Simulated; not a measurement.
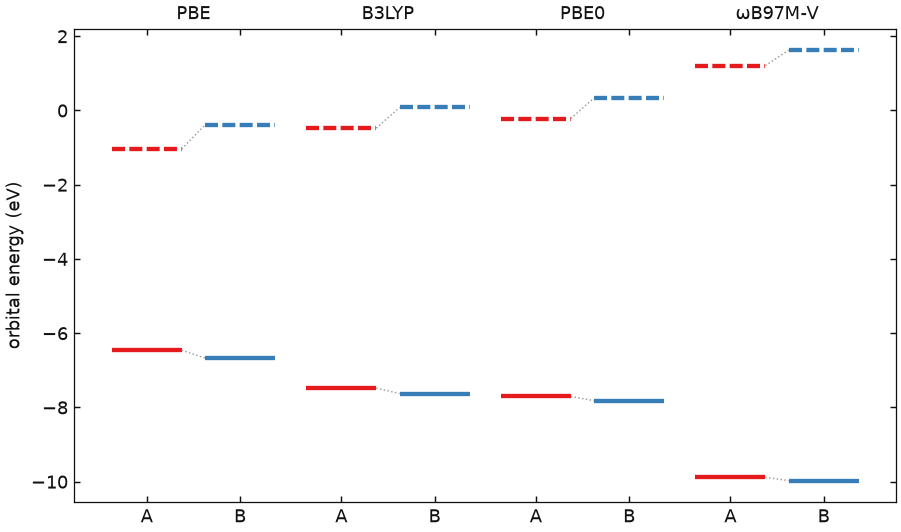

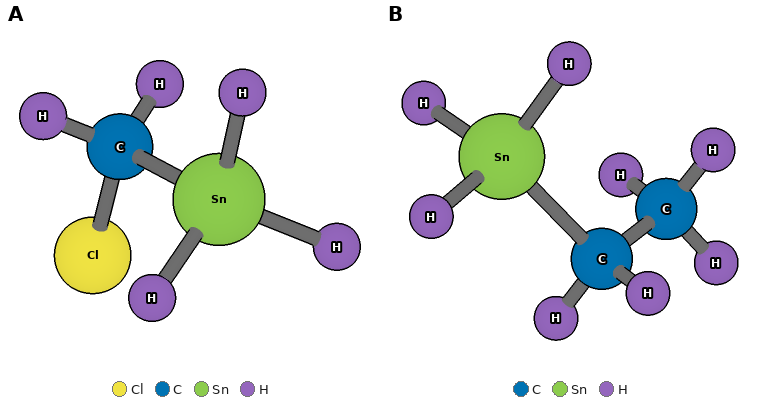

One change: A, CH₅ClSn (SMILES Cl[CH2][SnH3]), becomes B, C₂H₈Sn (SMILES C[CH2][SnH3]). Cl on C is replaced by CH₃. HOMO (solid) and LUMO (dashed) computed in def2-TZVPP at PBE0-D4/def2-TZVP geometries, both minima by their frequencies, gas phase. Empty levels above zero depend strongly on the basis.

What does the change do to HOMO and LUMO?

PBE: the HOMO falls by 0.21 eV, the LUMO rises by 0.65 eV, and the separation goes from 5.42 to 6.28 eV. B3LYP: the HOMO falls by 0.15 eV, the LUMO rises by 0.56 eV, and the separation goes from 7.00 to 7.71 eV. PBE0: the HOMO falls by 0.11 eV, the LUMO rises by 0.56 eV, and the separation goes from 7.49 to 8.16 eV. ωB97M-V: the HOMO falls by 0.09 eV, the LUMO rises by 0.42 eV, and the separation goes from 11.09 to 11.60 eV.

Do the functionals agree on the effect?

They agree on the direction for both levels; the HOMO shift lies between −0.21 and −0.09 eV and the LUMO shift between 0.42 and 0.65 eV, while the separations themselves differ by up to 5.7 eV between functionals.

Caveats: core potentials past krypton; spin-orbit coupling is left out, and with Sn it can shift these values.
